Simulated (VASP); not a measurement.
# From one sheet to two: 1T-ZrSe2 monolayer, part 5 of 6

What are the lattice, gap and band positions of 1T-ZrSe2 monolayer, and what does a second sheet change?

VASP 6.6.1, plane waves and PAW; the level of theory is named at each step.

So far. Step 12 (A rigid stacking): Energy at zero smearing: -27.79993 eV.

### 13. Relaxing the bilayer

Level of this step: optB86b-vdW; plane waves and PAW (Zr_sv, Se) (VASP).

The lowest stacking relaxes at the monolayer's lattice.

The input, INCAR:

```
SYSTEM = ZrSe2
PREC = Normal
ENCUT = 350
EDIFF = 1E-07
NELM = 120
ISMEAR = 0
SIGMA = 0.03
LREAL = .FALSE.
ALGO = Fast
GGA = MK
AGGAC = 0
LUSE_VDW = .TRUE.
PARAM1 = 0.1234
PARAM2 = 1
LASPH = .TRUE.
NBANDS = 30
LORBIT = 11
LWAVE = .FALSE.
LCHARG = .FALSE.
KPAR = 4
IBRION = 2
NSW = 70
ISIF = 2
EDIFFG = -0.004
POTIM = 0.8
MAXMIX = 40
IDIPOL = 3
LDIPOL = .TRUE.
DIPOL = 0.5 0.5 0.5
```

The input, POSCAR:

```
ZrSe2
1.0
    3.7613390248      0.0000000000      0.0000000000
   -1.8806695124      3.2574151477      0.0000000000
    0.0000000000      0.0000000000     26.4711672464
Zr Se
2 4
Direct
    0.0000000000      0.0000000000      0.3812749100
    0.0000000000      0.0000000000      0.6187250900
    0.3333333300      0.6666666700      0.3211040900
    0.6666666700      0.3333333300      0.4414457300
    0.3333333300      0.6666666700      0.5585542700
    0.6666666700      0.3333333300      0.6788959100
```

The input, KPOINTS:

```
Automatic mesh
0
Gamma
9 9 1
0 0 0
```

PAW data sets: Zr_sv and Se (PBE family, release 64).

Started as:

```sh
mpirun -np 4 vasp_std
```

What it wrote:

```text
[... set-up lines as in an earlier step ...]
 entering main loop
       N       E                     dE             d eps       ncg     rms          rms(c)
[... 5 cycles as in an earlier step ...]
RMM:   6    -0.277439028743E+02    0.33745E+01   -0.10954E+01   831   0.125E+01    0.779E+00
RMM:   7    -0.278810530391E+02   -0.13715E+00   -0.44324E+00   949   0.688E+00    0.256E+00
RMM:   8    -0.278699598425E+02    0.11093E-01   -0.11584E+00   866   0.469E+00    0.171E+00
RMM:   9    -0.278135801173E+02    0.56380E-01   -0.47963E-01   935   0.305E+00    0.782E-01
RMM:  10    -0.278159438225E+02   -0.23637E-02   -0.11401E-01  1031   0.133E+00    0.396E-01
RMM:  11    -0.278177178848E+02   -0.17741E-02   -0.40396E-02  1086   0.680E-01    0.323E-01
RMM:  12    -0.278175179703E+02    0.19991E-03   -0.19400E-02   995   0.627E-01    0.194E-01
RMM:  13    -0.278176976544E+02   -0.17968E-03   -0.79519E-03  1001   0.357E-01    0.610E-02
RMM:  14    -0.278180757292E+02   -0.37807E-03   -0.42729E-03  1116   0.200E-01    0.720E-02
RMM:  15    -0.278182271770E+02   -0.15145E-03   -0.16611E-03  1151   0.115E-01    0.104E-01
RMM:  16    -0.278180259973E+02    0.20118E-03   -0.69671E-04  1088   0.119E-01    0.723E-02
RMM:  17    -0.278180768490E+02   -0.50852E-04   -0.57388E-04  1076   0.107E-01    0.831E-02
RMM:  18    -0.278181582194E+02   -0.81370E-04   -0.18679E-04  1116   0.574E-02    0.869E-02
RMM:  19    -0.278182097327E+02   -0.51513E-04   -0.64474E-05  1109   0.294E-02    0.757E-02
RMM:  20    -0.278182381347E+02   -0.28402E-04   -0.12540E-04  1066   0.400E-02    0.522E-02
RMM:  21    -0.278182521252E+02   -0.13991E-04   -0.48151E-05  1096   0.227E-02    0.397E-02
RMM:  22    -0.278182588403E+02   -0.67151E-05   -0.15542E-05  1107   0.143E-02    0.335E-02
RMM:  23    -0.278182767704E+02   -0.17930E-04   -0.17094E-05  1084   0.216E-02    0.284E-02
RMM:  24    -0.278182874679E+02   -0.10698E-04   -0.18313E-05  1107   0.238E-02    0.318E-02
RMM:  25    -0.278182887466E+02   -0.12788E-05   -0.55543E-06  1054   0.108E-02    0.314E-02
RMM:  26    -0.278182866451E+02    0.21016E-05   -0.63756E-06  1016   0.912E-03    0.195E-02
RMM:  27    -0.278182842594E+02    0.23857E-05   -0.43047E-06  1033   0.780E-03    0.122E-02
 num prob RMM:  28    -0.278182828875E+02    0.13719E-05   -0.17291E-06   993   0.688E-03    0.515E-03
 num prob  num prob RMM:  29    -0.278182832617E+02   -0.37423E-06   -0.58426E-07   696   0.424E-03    0.253E-03
 num prob RMM:  30    -0.278182840806E+02   -0.81891E-06   -0.32497E-07   525   0.227E-03    0.183E-03
 num prob  num prob  num prob RMM:  31    -0.278182849325E+02   -0.85189E-06   -0.21338E-07   535   0.238E-03    0.322E-04
RMM:  32    -0.278182854970E+02   -0.56454E-06   -0.20244E-07   525   0.205E-03    0.526E-04
 num prob  num prob  num prob  num prob  num prob  num prob RMM:  33    -0.278182857705E+02   -0.27347E-06   -0.56316E-08   423   0.131E-03    0.493E-04
 num prob RMM:  34    -0.278182858837E+02   -0.11324E-06   -0.86796E-08   469   0.115E-03    0.395E-04
 num prob  num prob  num prob  num prob  num prob RMM:  35    -0.278182859246E+02   -0.40898E-07   -0.17833E-08   381   0.956E-04
   1 F= -.27818286E+02 E0= -.27818286E+02  d E =-.278183E+02
 curvature:   0.00 expect dE= 0.000E+00 dE for cont linesearch  0.000E+00
 trial: gam= 0.00000 g(F)=  0.829E-03 g(S)=  0.000E+00 ort = 0.000E+00 (trialstep = 0.100E+01)
 search vector abs. value=  0.829E-03
 bond charge predicted
       N       E                     dE             d eps       ncg     rms          rms(c)
DAV:   1    -0.278186082655E+02   -0.32238E-03   -0.58622E-02   792   0.930E-01    0.121E-01
RMM:   2    -0.278185506778E+02    0.57588E-04   -0.28033E-03   815   0.287E-01    0.325E-01
RMM:   3    -0.278188476703E+02   -0.29699E-03   -0.12088E-03   780   0.220E-01    0.571E-02
RMM:   4    -0.278188013414E+02    0.46329E-04   -0.15298E-04   839   0.853E-02    0.554E-02
RMM:   5    -0.278188220236E+02   -0.20682E-04   -0.25117E-04   894   0.562E-02    0.424E-02
RMM:   6    -0.278188347564E+02   -0.12733E-04   -0.92946E-05  1013   0.525E-02    0.410E-02
RMM:   7    -0.278188133009E+02    0.21456E-04   -0.38478E-05   934   0.284E-02    0.225E-02
RMM:   8    -0.278188113570E+02    0.19439E-05   -0.21201E-05   993   0.145E-02    0.141E-02
RMM:   9    -0.278188132388E+02   -0.18818E-05   -0.52263E-06  1000   0.999E-03    0.557E-03
 num prob  num prob RMM:  10    -0.278188130015E+02    0.23726E-06   -0.19605E-06   849   0.479E-03    0.334E-03
 num prob  num prob  num prob  num prob RMM:  11    -0.278188131310E+02   -0.12950E-06   -0.71344E-07   693   0.353E-03    0.133E-03
 num prob WARNING in EDDRMM: call to ZHEGV failed, returncode =   6  3     12
 num prob  num prob  num prob  num prob RMM:  12    -0.278188134301E+02   -0.29910E-06   -0.26590E-07   533   0.256E-03    0.234E-04
 num prob  num prob RMM:  13    -0.278188133626E+02    0.67502E-07   -0.13991E-07   491   0.163E-03
   2 F= -.27818813E+02 E0= -.27818813E+02  d E =-.527438E-03
[... from here on, the cycles between the ionic steps are left out ...]
   3 F= -.27818858E+02 E0= -.27818858E+02  d E =-.571784E-03
[...]
WARNING in EDDRMM: call to ZHEGV failed, returncode =   8  4     15
   4 F= -.27819049E+02 E0= -.27819049E+02  d E =-.191162E-03
   5 F= -.27819110E+02 E0= -.27819110E+02  d E =-.252174E-03
   6 F= -.27819243E+02 E0= -.27819243E+02  d E =-.132872E-03
   7 F= -.27819623E+02 E0= -.27819623E+02  d E =-.513461E-03
[...]
WARNING in EDDRMM: call to ZHEGV failed, returncode =   8  4     20
   8 F= -.27820296E+02 E0= -.27820296E+02  d E =-.118603E-02
   9 F= -.27821272E+02 E0= -.27821272E+02  d E =-.216258E-02
[...]
WARNING in EDDRMM: call to ZHEGV failed, returncode =   8  4     10
WARNING in EDDRMM: call to ZHEGV failed, returncode =   8  4     10
[...]
WARNING in EDDRMM: call to ZHEGV failed, returncode =   8  4     13
[...]
WARNING in EDDRMM: call to ZHEGV failed, returncode =   8  4     13
  10 F= -.27821729E+02 E0= -.27821729E+02  d E =-.261960E-02
[...]
WARNING in EDDRMM: call to ZHEGV failed, returncode =   6  3      3
WARNING in EDDRMM: call to ZHEGV failed, returncode =   8  4     11
  11 F= -.27821807E+02 E0= -.27821807E+02  d E =-.269732E-02
  12 F= -.27822002E+02 E0= -.27822002E+02  d E =-.194353E-03
  13 F= -.27822142E+02 E0= -.27822142E+02  d E =-.335199E-03
  14 F= -.27822144E+02 E0= -.27822144E+02  d E =-.337194E-03
[...]
WARNING in EDDRMM: call to ZHEGV failed, returncode =   8  4     16
  15 F= -.27822176E+02 E0= -.27822176E+02  d E =-.318834E-04
 trial-energy change:   -0.000032  1 .order   -0.000032   -0.000040   -0.000024
 step:   1.1139(harm=  1.1139)  dis= 0.00264  next Energy=   -27.822193 (dE=-0.491E-04)
 bond charge predicted
       N       E                     dE             d eps       ncg     rms          rms(c)
DAV:   1    -0.278221760043E+02    0.22216E-06   -0.53226E-03   720   0.378E-01    0.308E-02
RMM:   2    -0.278221883234E+02   -0.12319E-04   -0.16629E-04   748   0.650E-02    0.698E-03
RMM:   3    -0.278221892211E+02   -0.89771E-06   -0.23572E-05   876   0.220E-02    0.371E-03
RMM:   4    -0.278221925429E+02   -0.33217E-05   -0.66311E-06   899   0.113E-02    0.263E-03
 num prob RMM:   5    -0.278221931036E+02   -0.56070E-06   -0.21298E-06   866   0.481E-03    0.243E-03
 num prob  num prob  num prob  num prob  num prob  num prob  num prob  num prob  num prob  num prob  num prob RMM:   6    -0.278221930279E+02    0.75632E-07   -0.35130E-07   568   0.282E-03
  16 F= -.27822193E+02 E0= -.27822193E+02  d E =-.486317E-04
 curvature:  -0.96 expect dE=-0.944E-06 dE for cont linesearch -0.194E-08
 trial: gam= 0.02441 g(F)=  0.983E-06 g(S)=  0.000E+00 ort = 0.554E-06 (trialstep = 0.584E+00)
 search vector abs. value=  0.110E-05
 reached required accuracy - stopping structural energy minimisation
```

The job ended after 25 min (4 MPI ranks of Intel Xeon Platinum 8259CL at 2.50GHz (Skylake/Cascade Lake), shared host; peak memory 1.9 GiB).

OUTCAR, selected parts (step 13):

```text
   NELECT =      48.0000    total number of electrons

 E-fermi :  -0.7864

 k-point     1 :       0.0000    0.0000    0.0000
  band No.  band energies     occupation
    ...
     20      -1.6083      2.00000
     21      -1.0717      2.00000
     22      -1.0717      2.00000
     23      -0.9654      2.00000
     24      -0.9654      2.00000
     25       0.0837      0.00000
     26       0.0837      0.00000
     27       0.0993      0.00000
     28       0.0993      0.00000
     29       0.5385      0.00000
    ...

Total vdW correction in eV:      7.7763946

  Total       -0.0521675     -0.0521675     -0.2298192      0.0000000      0.0000000      0.0000000
  in kB       -0.2577042     -0.2577042     -1.1352937      0.0000000      0.0000000      0.0000000
  external PRESSURE =      -0.5502341 kB  Pullay stress =       0.0000000 kB

 POSITION                                       TOTAL-FORCE (eV/Angst)
 -----------------------------------------------------------------------------------
      0.00000      0.00000     10.15483        -0.000000      0.000000      0.002011
      3.76134      0.00000     16.31634        -0.000000     -0.000000     -0.002011
     -0.00000      2.17161      8.56061        -0.000000      0.000000     -0.001481
      1.88067      1.08581     11.75102        -0.000000      0.000000     -0.000357
     -0.00000      2.17161     14.72015         0.000000     -0.000000      0.000357
      1.88067      1.08581     17.91056         0.000000     -0.000000      0.001481
 -----------------------------------------------------------------------------------
    total drift:                                0.000000      0.000000     -0.000000

  FREE ENERGIE OF THE ION-ELECTRON SYSTEM (eV)
  ---------------------------------------------------
  free  energy   TOTEN  =       -27.8221930279 eV

  energy  without entropy=      -27.8221930279  energy(sigma->0) =      -27.82219303

Total vdW correction in eV:      7.7763932

 vacuum level on the upper side and lower side of the slab         4.130         4.130

[... 10 parts as in an earlier step ...]

[... 9 further parts left out ...]
```

CONTCAR:

```
ZrSe2
   1.00000000000000
     3.7613390247999998    0.0000000000000000    0.0000000000000000
    -1.8806695123999999    3.2574151477000002    0.0000000000000000
     0.0000000000000000    0.0000000000000000   26.4711672464000003
  Zr              Se
     2     4
Direct
     0.0000000000000000    0.0000000000000000    0.3836183717191869
     1.0000000000000000    0.0000000000000000    0.6163816282808132
     0.3333333300000021    0.6666666699999979    0.3233936180294927
     0.6666666699999979    0.3333333300000021    0.4439177666467916
     0.3333333300000021    0.6666666699999979    0.5560822333532086
     0.6666666699999979    0.3333333300000021    0.6766063819705072
```

Step by step:

| step | energy less that of the first step (eV) | largest force (eV/Å) |
| --- | --- | --- |
| 1 | 0.0000 | 0.0708 |
| 2 | -0.0005 | 0.0271 |
| 3 | -0.0006 | 0.0371 |
| 4 | -0.0008 | 0.0332 |
| 5 | -0.0008 | 0.0487 |
| 6 | -0.0010 | 0.0460 |
| 7 | -0.0013 | 0.0388 |
| 8 | -0.0020 | 0.0246 |
| 9 | -0.0030 | 0.0220 |
| 10 | -0.0034 | 0.0622 |
| 11 | -0.0035 | 0.0493 |
| 12 | -0.0037 | 0.0315 |
| 13 | -0.0039 | 0.0195 |
| 14 | -0.0039 | 0.0199 |
| 15 | -0.0039 | 0.0115 |
| 16 | -0.0039 | 0.0020 |

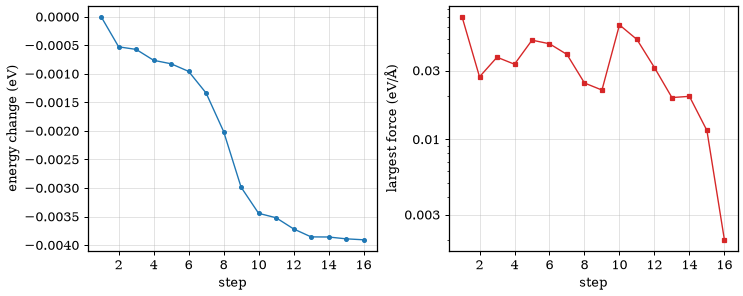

Energy and largest force along the relaxation.

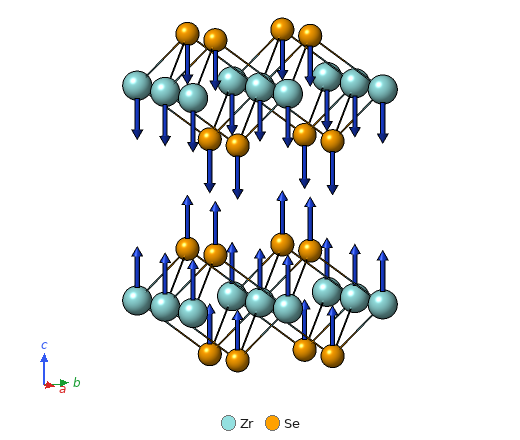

Displacements in the relaxation, exaggerated; the longest in the cell stands for 0.07 Å. 2×2×1 cells are drawn. Some periodic images of atoms are drawn too.

The atoms that moved most (Å):

| atom | dx | dy | dz | length |
| --- | --- | --- | --- | --- |
| Se4 | 0.000 | 0.000 | 0.065 | 0.065 |
| Se5 | 0.000 | 0.000 | -0.065 | 0.065 |
| Zr1 | 0.000 | 0.000 | 0.062 | 0.062 |
| Zr2 | 0.000 | 0.000 | -0.062 | 0.062 |
| Se6 | 0.000 | 0.000 | -0.061 | 0.061 |
| Se3 | 0.000 | 0.000 | 0.061 | 0.061 |

Final coordinates:

```
Zr Se
1.0
     3.76134    0.00000    0.00000
    -1.88067    3.25742    0.00000
     0.00000    0.00000   26.47117
Zr Se
2 4
Direct
  0.00000 0.00000 0.38362
  0.00000 0.00000 0.61638
  0.33333 0.66667 0.32339
  0.66667 0.33333 0.44392
  0.33333 0.66667 0.55608
  0.66667 0.33333 0.67661
```

Numbers from this step:

| Item | Value |
| --- | --- |
| electronic cycles | 218 |
| free energy (TOTEN) | -27.82 eV |
| Fermi energy | -0.7864 eV |
| dipole moment | 0, 0, 0 e·Å |
| gap on the k-mesh | 0.3305 eV |
| least direct gap on the k-mesh | 1.049 eV |

The run ended after 16 ionic steps, 0.004 eV below its first step, once the forces on the free atoms met EDIFFG = -0.004.

[end of part 5 of 6]

[Lines on the potential files, build, host, timing and source positions are cut from VASP's logs without a mark.]

[Logs are printed without paths, hosts, clocks, repeated set-up lines and the standing remarks that a program may print on its own settings, such as how far it seeks lower states.]

[Hosts, paths, dates, database ids (printed as entryN), source tags and the programs' standing remarks are cut or masked in the printed files.]

[Runs that stopped without an error message from VASP are left out.]

[In band tables of VASP the shares of atoms and orbitals are scaled to a sum of 1 inside the atoms' spheres.]
